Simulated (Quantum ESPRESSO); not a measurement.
# Strain and the band edges of LuSb (invented, zincblende type)

Aim: how do the band edges of LuSb (invented, zincblende type) move and split under small strains? The cell was relaxed beforehand at this level; its volume lies 29.9 % under that of the starting entry.

Program: Quantum ESPRESSO 7.5. Level of theory: DFT PBEsol, scalar-relativistic, plane waves, PseudoDojo stringent norm-conserving pseudopotentials. Results are calculated unless marked as measured.

### 1. Starting point

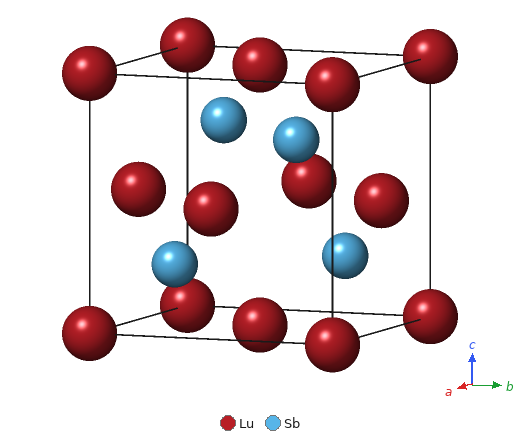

The starting structure, seen slightly off an axis (lutetium red, antimony blue). This picture shows the conventional cell, with its axes. Some periodic images of atoms are drawn too.

### 2. Ground state

The self-consistent density of the unstrained cell, on which its band runs build.

File scf.in:

```
&CONTROL
  calculation = 'scf'
  prefix      = 'x'
  outdir      = './tmp'
  pseudo_dir  = './pseudo'
  tprnfor     = .true.
  tstress     = .true.
/
&SYSTEM
  ibrav       = 0
  nat         = 2
  ntyp        = 2
  ecutwfc     = 100.0
  occupations = 'fixed'
  nbnd        = 26
/
&ELECTRONS
  conv_thr         = 1.0d-12
  mixing_beta      = 0.7
  electron_maxstep = 100
/
ATOMIC_SPECIES
 Lu    174.9668  Lu.upf
 Sb    121.7600  Sb.upf
CELL_PARAMETERS angstrom
     0.000000000    3.374070134    3.374070134
     3.374070134    0.000000000    3.374070134
     3.374070134    3.374070134    0.000000000
ATOMIC_POSITIONS crystal
 Lu     0.000000000   0.000000000   0.000000000
 Sb     0.250000000   0.250000000   0.250000000
K_POINTS automatic
 6 6 6 0 0 0
```

Started as:

```bash
$ OMP_NUM_THREADS=1 mpirun -n 4 pw.x -nk 4 -in scf.in > scf.out
```

Output:

```text
Program PWSCF v.7.5

     This program is part of the open-source Quantum ESPRESSO suite
     for quantum simulation of materials; please cite
         "P. Giannozzi et al., J. Phys.:Condens. Matter 21 395502 (2009);
         "P. Giannozzi et al., J. Phys.:Condens. Matter 29 465901 (2017);
         "P. Giannozzi et al., J. Chem. Phys. 152 154105 (2020);
     in publications or presentations arising from this work. More details at

     Message from routine setup:
[...]
Total force =     0.000000     Total SCF correction =     0.000000

     Computing stress (Cartesian axis) and pressure

          total   stress  (Ry/bohr**3)                   (kbar)     P=       -0.21
  -0.00000141   0.00000000  -0.00000000           -0.21        0.00       -0.00
   0.00000000  -0.00000141  -0.00000000            0.00       -0.21       -0.00
  -0.00000000   0.00000000  -0.00000141           -0.00        0.00       -0.21

     Writing all to output data dir ./tmp/x.save/ :
     XML data file, charge density, pseudopotentials, collected wavefunctions

   JOB DONE.
[key lines of the parts left out:]
!    total energy              =    -998.48812693 Ry
convergence has been achieved in  11 iterations
```

Run time: 26 s. Hardware: 4 MPI ranks of Arm Neoverse V1, shared host; peak memory 0.14 GiB; 1.7 min of CPU time.

This step gave:

| Quantity | Value |
| --- | --- |
| free energy | -13585.1230 eV |
| energy per atom | -6792.5615 eV |
| volume per atom | 38.41 Å³ |
| pressure | -0.021 GPa |
| gap on the ground-state mesh | 1.454 eV |

At this level the gap is 1.45 eV on the k-mesh of the self-consistent run, which can miss the band edges.

### 3. Curvature at the band edges

Central differences along 13 directions give the curvature at each extremum. Two step lengths are used, which the caption names.

File bands.in:

```
&CONTROL
  verbosity = 'high'
  calculation = 'bands'
  prefix      = 'x'
  outdir      = './tmp'
  pseudo_dir  = './pseudo'
/
&SYSTEM
  nbnd = 32
  ibrav       = 0
  nat         = 2
  ntyp        = 2
  ecutwfc     = 100.0
  occupations = 'fixed'
/
&ELECTRONS
  diago_full_acc = .true.
  diago_thr_init = 1.0d-9
  conv_thr         = 1.0d-12
  mixing_beta      = 0.7
  electron_maxstep = 100
/
ATOMIC_SPECIES
 Lu    174.9668  Lu.upf
 Sb    121.7600  Sb.upf
CELL_PARAMETERS angstrom
     0.000000000    3.374070134    3.374070134
     3.374070134    0.000000000    3.374070134
     3.374070134    3.374070134    0.000000000
ATOMIC_POSITIONS crystal
 Lu     0.000000000   0.000000000   0.000000000
 Sb     0.250000000   0.250000000   0.250000000
K_POINTS crystal
 106
   0.000000000 -0.500000000 -0.500000000 1
   0.000000000 -0.478520002 -0.478520002 1
   0.021479998 -0.500000000 -0.478520002 1
   0.021479998 -0.478520002 -0.500000000 1
   0.015188652 -0.484811348 -0.469622696 1
  -0.015188652 -0.484811348 -0.500000000 1
   0.015188652 -0.469622696 -0.484811348 1
  -0.015188652 -0.500000000 -0.484811348 1
      [... 98 more points cut here ...]
```

Started as:

```bash
$ OMP_NUM_THREADS=1 mpirun -n 4 pw.x -nk 4 -in bands.in > bands.out
```

Output:

```text
[banner, memory and clock lines left out]
Program PWSCF v.7.5

     Atomic positions and unit cell read from directory:
     ./tmp/x.save/

     Message from routine setup:
     using ibrav=0 with symmetry is DISCOURAGED, use correct ibrav instead

     G-vector sticks info

     bravais-lattice index     =            0
     lattice parameter (alat)  =       9.0171  a.u.
     unit-cell volume          =     518.4286 (a.u.)^3
     number of atoms/cell      =            2
     number of atomic types    =            2
     number of electrons       =        48.00
[...]
k =-0.6767-0.0000 0.0000 (  8760 PWs)   bands (ev):

[...]
k =-0.7071 0.0304 0.0000 (  8756 PWs)   bands (ev):

[...]
k =-0.7071 0.0000 0.0304 (  8756 PWs)   bands (ev):

[...]
[... levels at further points cut ...]
          k =-0.6720-0.0351-0.0351 (  8771 PWs)   bands (ev):

[...]
3.5813   3.5835   3.5853   3.5855   3.5930   5.7297   7.9619   8.0204
     9.5009  10.5263  11.8708  12.1083  12.1369  15.8429  16.1554  18.0124

     XML data file, pseudopotentials, collected wavefunctions
```

Wall time 60 s (4 MPI ranks); peak memory 0.09 GiB; 4 min of CPU time.

This step gave:

| Quantity | Value |
| --- | --- |
| gap | 1.454 eV |
| least direct gap at the extrema | 1.454 eV |

Principal masses from central differences at 0.008 and 0.03 1/Å; none where several bands meet, where no mass tensor could be fitted or where the gap at the point is too small for a parabola; 0.04 and 0.08 1/Å away from Γ, extrapolated to zero step, since the plane-wave count jumps with k. Band extrema:

```
      band  point  k1   k2   k3  valleys in the zone  degeneracy  E - E_VBM (eV)  direct gap there (eV)  m1 (m_e)  m2 (m_e)  m3 (m_e)  DOS mass of one valley (m_e)  conductivity mass (m_e)  non-parabolicity (1/eV)
conduction      X   0  0.5  0.5                    3           1           1.454                  1.454      1.18      1.18      1.28                          1.21                     1.21                        -
   valence      X   0  0.5  0.5                    3           2               0                  1.454         -         -         -                             -                        -                        -
```

The refined gap is 1.454 eV, within a few meV of the value on the ground-state mesh. Spin–orbit coupling is left out, and with these heavy atoms it can move the edges and change the masses.

### 4. Ground state of the strained cell: uniform, +1 %

Uniform scaling of the cell gives the volume potentials and the stiffness against it.

The cell differs from the one that the last finished run ended in (a 4.772 → 4.819 Å, b 4.772 → 4.819 Å, c 4.772 → 4.819 Å).

Changes to scf.in since step 2:

```diff
@@ -17,3 +17,3 @@
 &ELECTRONS
-  conv_thr         = 1.0d-12
+  conv_thr         = 1.0d-10
   mixing_beta      = 0.7
@@ -25,5 +25,5 @@
 CELL_PARAMETERS angstrom
-     0.000000000    3.374070134    3.374070134
-     3.374070134    0.000000000    3.374070134
-     3.374070134    3.374070134    0.000000000
+     0.000000000    3.407810835    3.407810835
+     3.407810835    0.000000000    3.407810835
+     3.407810835    3.407810835    0.000000000
 ATOMIC_POSITIONS crystal
```

Started as:

```bash
$ OMP_NUM_THREADS=1 mpirun -n 4 pw.x -nk 4 -in scf.in > scf.out
```

Output:

```text
[banner, memory and clock lines left out]
Program PWSCF v.7.5

     Message from routine setup:
     using ibrav=0 with symmetry is DISCOURAGED, use correct ibrav instead

     G-vector sticks info

     bravais-lattice index     =            0
     lattice parameter (alat)  =       9.1073  a.u.
     unit-cell volume          =     534.1375 (a.u.)^3
     number of atoms/cell      =            2
     number of atomic types    =            2
     number of electrons       =        48.00
[...]
atom    2 type  2   force =     0.00000000   -0.00000000   -0.00000000

     Total force =     0.000000     Total SCF correction =     0.000000

     Computing stress (Cartesian axis) and pressure

          total   stress  (Ry/bohr**3)                   (kbar)     P=      -11.84
  -0.00008047  -0.00000000  -0.00000000          -11.84       -0.00       -0.00
  -0.00000000  -0.00008047  -0.00000000           -0.00      -11.84       -0.00
   0.00000000  -0.00000000  -0.00008047            0.00       -0.00      -11.84

     XML data file, charge density, pseudopotentials, collected wavefunctions
[key lines of the parts left out:]
!    total energy              =    -998.48749974 Ry
convergence has been achieved in  10 iterations
```

Elapsed: 22 s, on 4 MPI ranks; peak memory 0.3 GiB; 89 s of CPU time.

The run ends at a pressure of -1.18 GPa.

### 5. Strained cell: uniform, +1 %

The levels at the band extrema in this cell.

File bands.in:

```
&CONTROL
  verbosity = 'high'
  calculation = 'bands'
  prefix      = 'x'
  outdir      = './tmp'
  pseudo_dir  = './pseudo'
/
&SYSTEM
  nbnd = 31
  ibrav       = 0
  nat         = 2
  ntyp        = 2
  ecutwfc     = 100.0
  occupations = 'fixed'
/
&ELECTRONS
  diago_full_acc = .true.
  diago_thr_init = 1.0d-9
  conv_thr         = 1.0d-10
  mixing_beta      = 0.7
  electron_maxstep = 100
/
ATOMIC_SPECIES
 Lu    174.9668  Lu.upf
 Sb    121.7600  Sb.upf
CELL_PARAMETERS angstrom
     0.000000000    3.407810835    3.407810835
     3.407810835    0.000000000    3.407810835
     3.407810835    3.407810835    0.000000000
ATOMIC_POSITIONS crystal
 Lu     0.000000000   0.000000000   0.000000000
 Sb     0.250000000   0.250000000   0.250000000
K_POINTS crystal
 6
   0.000000000  0.500000000  0.500000000 1
   0.500000000  0.000000000  0.500000000 1
   0.500000000  0.500000000  0.000000000 1
   0.000000000  0.500000000  0.500000000 1
   0.500000000  0.000000000  0.500000000 1
   0.500000000  0.500000000  0.000000000 1
```

Started as:

```bash
$ OMP_NUM_THREADS=1 mpirun -n 4 pw.x -nk 4 -in bands.in > bands.out
```

Output:

```text
[banner, memory and clock lines left out]
Program PWSCF v.7.5

     Atomic positions and unit cell read from directory:
     ./tmp/x.save/

     Message from routine setup:
     using ibrav=0 with symmetry is DISCOURAGED, use correct ibrav instead

     G-vector sticks info

     bravais-lattice index     =            0
     lattice parameter (alat)  =       9.1073  a.u.
     unit-cell volume          =     534.1375 (a.u.)^3
     number of atoms/cell      =            2
     number of atomic types    =            2
     number of electrons       =        48.00
[...]
9.1570  10.0652  11.5164  11.6475  11.6475  15.2897  15.6301

          k = 0.7071 0.0000 0.0000 (  8984 PWs)   bands (ev):

[...]
9.1570  10.0652  11.5164  11.6475  11.6475  15.2897  15.6301

     [... levels at further points cut ...]
          k = 0.0000 0.0000 0.7071 (  8984 PWs)   bands (ev):

[...]
-18.9662 -18.9468 -18.8641 -18.7795 -18.7795   0.4098   3.1296   3.1296
     3.1389   3.1389   3.1404   3.1425   3.1450   5.4098   7.6639   7.6639
     9.1570  10.0652  11.5164  11.6475  11.6475  15.2897  15.6301

     XML data file, pseudopotentials, collected wavefunctions
```

The job ended after 4.3 s (4 MPI ranks; peak memory 0.3 GiB; 17 s of CPU time).

From the highest filled level of the list; bands 1 to 24 are filled. Levels at the listed points:

```
 k1   k2   k3  band 22 (eV)  band 23 (eV)  band 24 (eV)  band 25 (eV)  band 26 (eV)  band 27 (eV)
  0  0.5  0.5        -2.254             0             0         1.493         2.401         3.853
0.5    0  0.5        -2.254             0             0         1.493         2.401         3.853
0.5  0.5    0        -2.254             0             0         1.493         2.401         3.853
  0  0.5  0.5        -2.254             0             0         1.493         2.401         3.853
0.5    0  0.5        -2.254             0             0         1.493         2.401         3.853
0.5  0.5    0        -2.254             0             0         1.493         2.401         3.853
```

### 6. Ground state of the strained cell: uniform, -1 %

The opposite sign, so that central differences cancel the even orders.

The cell differs from the one that the last finished run ended in (a 4.819 → 4.724 Å, b 4.819 → 4.724 Å, c 4.819 → 4.724 Å).

Changes to scf.in since step 4:

```diff
@@ -25,5 +25,5 @@
 CELL_PARAMETERS angstrom
-     0.000000000    3.407810835    3.407810835
-     3.407810835    0.000000000    3.407810835
-     3.407810835    3.407810835    0.000000000
+     0.000000000    3.340329433    3.340329433
+     3.340329433    0.000000000    3.340329433
+     3.340329433    3.340329433    0.000000000
 ATOMIC_POSITIONS crystal
```

Started as:

```bash
$ OMP_NUM_THREADS=1 mpirun -n 4 pw.x -nk 4 -in scf.in > scf.out
```

Output:

```text
[banner, memory and clock lines left out]
Program PWSCF v.7.5

     Message from routine setup:
     using ibrav=0 with symmetry is DISCOURAGED, use correct ibrav instead

     G-vector sticks info

     bravais-lattice index     =            0
     lattice parameter (alat)  =       8.9270  a.u.
     unit-cell volume          =     503.0307 (a.u.)^3
     number of atoms/cell      =            2
     number of atomic types    =            2
     number of electrons       =        48.00
[...]
atom    2 type  2   force =     0.00000000    0.00000000    0.00000000

     Total force =     0.000000     Total SCF correction =     0.000000

     Computing stress (Cartesian axis) and pressure

          total   stress  (Ry/bohr**3)                   (kbar)     P=       12.88
   0.00008754  -0.00000000  -0.00000000           12.88       -0.00       -0.00
  -0.00000000   0.00008754   0.00000000           -0.00       12.88        0.00
  -0.00000000   0.00000000   0.00008754           -0.00        0.00       12.88

     XML data file, charge density, pseudopotentials, collected wavefunctions
[key lines of the parts left out:]
!    total energy              =    -998.48744901 Ry
convergence has been achieved in   9 iterations
```

Run time: 21 s. Hardware: 4 MPI ranks; peak memory 0.3 GiB.

The run ends at a pressure of 1.29 GPa.

### 7. Strained cell: uniform, -1 %

Changes to bands.in since step 5:

```diff
@@ -26,5 +26,5 @@
 CELL_PARAMETERS angstrom
-     0.000000000    3.407810835    3.407810835
-     3.407810835    0.000000000    3.407810835
-     3.407810835    3.407810835    0.000000000
+     0.000000000    3.340329433    3.340329433
+     3.340329433    0.000000000    3.340329433
+     3.340329433    3.340329433    0.000000000
 ATOMIC_POSITIONS crystal
```

Started as:

```bash
$ OMP_NUM_THREADS=1 mpirun -n 4 pw.x -nk 4 -in bands.in > bands.out
```

Output:

```text
[banner, memory and clock lines left out]
Program PWSCF v.7.5

     Atomic positions and unit cell read from directory:
     ./tmp/x.save/

     Message from routine setup:
     using ibrav=0 with symmetry is DISCOURAGED, use correct ibrav instead

     G-vector sticks info

     bravais-lattice index     =            0
     lattice parameter (alat)  =       8.9270  a.u.
     unit-cell volume          =     503.0307 (a.u.)^3
     number of atoms/cell      =            2
     number of atomic types    =            2
     number of electrons       =        48.00
[...]
9.8147  10.8767  12.3585  12.4998  12.4998  16.5107  16.7324

          k = 0.7071 0.0000 0.0000 (  8480 PWs)   bands (ev):

[...]
9.8147  10.8767  12.3585  12.4998  12.4998  16.5107  16.7324

     [... levels at further points cut ...]
          k = 0.0000 0.0000 0.7071 (  8480 PWs)   bands (ev):

[...]
-18.2507 -18.2272 -18.0130 -17.9250 -17.9250   1.0789   4.0331   4.0331
     4.0400   4.0416   4.0416   4.0436   4.0514   6.0142   8.4045   8.4045
     9.8147  10.8767  12.3585  12.4998  12.4998  16.5107  16.7324

     XML data file, pseudopotentials, collected wavefunctions
```

Elapsed: 4.7 s, on 4 MPI ranks; peak memory 0.3 GiB; 19 s of CPU time.

From the highest filled level of the list; bands 1 to 24 are filled. Levels at the listed points:

```
 k1   k2   k3  band 22 (eV)  band 23 (eV)  band 24 (eV)  band 25 (eV)  band 26 (eV)  band 27 (eV)
  0  0.5  0.5         -2.39             0             0          1.41         2.472         3.954
0.5    0  0.5         -2.39             0             0          1.41         2.472         3.954
0.5  0.5    0         -2.39             0             0          1.41         2.472         3.954
  0  0.5  0.5         -2.39             0             0          1.41         2.472         3.954
0.5    0  0.5         -2.39             0             0          1.41         2.472         3.954
0.5  0.5    0         -2.39             0             0          1.41         2.472         3.954
```

### 8. Ground state of the strained cell: along z, +1 %

A stretch along z lowers the symmetry: it can split degenerate edges and shift valleys on the z axis against those on x and y.

The cell differs from the one that the last finished run ended in (a 4.724 → 4.796 Å, b 4.724 → 4.796 Å, c 4.724 → 4.772 Å, γ 60.0 → 59.7°).

Changes to scf.in since step 6:

```diff
@@ -25,5 +25,5 @@
 CELL_PARAMETERS angstrom
-     0.000000000    3.340329433    3.340329433
-     3.340329433    0.000000000    3.340329433
-     3.340329433    3.340329433    0.000000000
+     0.000000000    3.374070134    3.407810835
+     3.374070134    0.000000000    3.407810835
+     3.374070134    3.374070134    0.000000000
 ATOMIC_POSITIONS crystal
```

Started as:

```bash
$ OMP_NUM_THREADS=1 mpirun -n 4 pw.x -nk 4 -in scf.in > scf.out
```

Output:

```text
[banner, memory and clock lines left out]
Program PWSCF v.7.5

     Message from routine setup:
     using ibrav=0 with symmetry is DISCOURAGED, use correct ibrav instead

     G-vector sticks info

     bravais-lattice index     =            0
     lattice parameter (alat)  =       9.0623  a.u.
     unit-cell volume          =     523.6128 (a.u.)^3
     number of atoms/cell      =            2
     number of atomic types    =            2
     number of electrons       =        48.00
[...]
atom    2 type  2   force =     0.00000000    0.00000000    0.00000000

     Total force =     0.000000     Total SCF correction =     0.000000

     Computing stress (Cartesian axis) and pressure

          total   stress  (Ry/bohr**3)                   (kbar)     P=       -4.26
  -0.00002784   0.00000000  -0.00000000           -4.10        0.00       -0.00
  -0.00000000  -0.00002784  -0.00000000           -0.00       -4.10       -0.00
   0.00000000  -0.00000000  -0.00003121            0.00       -0.00       -4.59

     XML data file, charge density, pseudopotentials, collected wavefunctions
[key lines of the parts left out:]
!    total energy              =    -998.48805267 Ry
convergence has been achieved in  10 iterations
```

Elapsed: 46 s, on 4 MPI ranks; peak memory 0.3 GiB.

The run ends at a pressure of -0.43 GPa.

### 9. Strained cell: along z, +1 %

Changes to bands.in since step 7:

```diff
@@ -26,5 +26,5 @@
 CELL_PARAMETERS angstrom
-     0.000000000    3.340329433    3.340329433
-     3.340329433    0.000000000    3.340329433
-     3.340329433    3.340329433    0.000000000
+     0.000000000    3.374070134    3.407810835
+     3.374070134    0.000000000    3.407810835
+     3.374070134    3.374070134    0.000000000
 ATOMIC_POSITIONS crystal
```

Started as:

```bash
$ OMP_NUM_THREADS=1 mpirun -n 4 pw.x -nk 4 -in bands.in > bands.out
```

Output:

```text
[banner, memory and clock lines left out]
Program PWSCF v.7.5

     Atomic positions and unit cell read from directory:
     ./tmp/x.save/

     Message from routine setup:
     using ibrav=0 with symmetry is DISCOURAGED, use correct ibrav instead

     G-vector sticks info

     bravais-lattice index     =            0
     lattice parameter (alat)  =       9.0623  a.u.
     unit-cell volume          =     523.6128 (a.u.)^3
     number of atoms/cell      =            2
     number of atomic types    =            2
     number of electrons       =        48.00
[...]
9.3602  10.3394  11.7949  11.9234  11.9234  15.6958  16.0021

          k = 0.7107 0.0000 0.0000 (  8840 PWs)   bands (ev):

[...]
9.3771  10.3234  11.7905  11.9191  11.9347  15.6817  15.9871

     [... levels at further points cut ...]
          k = 0.0000 0.0000 0.7036 (  8840 PWs)   bands (ev):

[...]
-18.7317 -18.7113 -18.5894 -18.5043 -18.5043   0.6225   3.4250   3.4250
     3.4332   3.4332   3.4356   3.4364   3.4427   5.5833   7.9307   7.9307
     9.3602  10.3394  11.7949  11.9234  11.9234  15.6958  16.0021

     XML data file, pseudopotentials, collected wavefunctions
```

Wall time 4.6 s (4 MPI ranks); peak memory 0.3 GiB; 18 s of CPU time.

From the highest filled level of the list; bands 1 to 24 are filled. Levels at the listed points:

```
 k1   k2   k3  band 22 (eV)  band 23 (eV)  band 24 (eV)  band 25 (eV)  band 26 (eV)  band 27 (eV)
  0  0.5  0.5        -2.313       -0.0461       -0.0339         1.446         2.393          3.86
0.5    0  0.5        -2.313       -0.0461       -0.0339         1.446         2.393          3.86
0.5  0.5    0        -2.347             0             0         1.429         2.409         3.864
  0  0.5  0.5        -2.313       -0.0461       -0.0339         1.446         2.393          3.86
0.5    0  0.5        -2.313       -0.0461       -0.0339         1.446         2.393          3.86
0.5  0.5    0        -2.347             0             0         1.429         2.409         3.864
```

(Continued in part 2 of 2.)

[Launcher and loader lines and one remark on files are left out of these logs.]

[Logs are printed without paths, hosts, clocks, repeated set-up lines and the standing remarks that a program may print on its own settings, such as how far it seeks lower states.]

[Hosts, paths, dates, database ids (printed as entryN), source tags and the programs' standing remarks are cut or masked in the printed files.]
